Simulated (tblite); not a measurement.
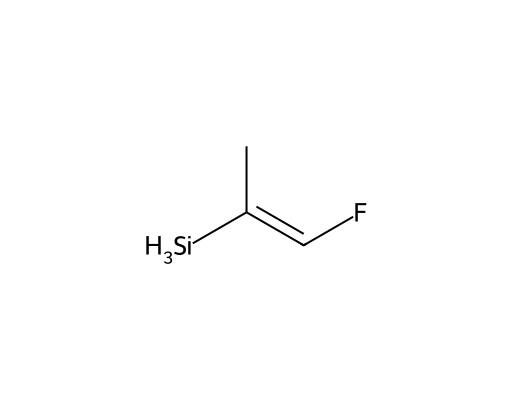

(Drawn from a calculation with tblite.)

2D structure.

Question: Transcribe the drawing into SMILES.

Answer: C/C([SiH3])=C\F

Question: What is the molecular formula?

Answer: C3H7FSi.

Question: An optimisation with GFN2-xTB gave a structure of which point group?

Answer: Cs.
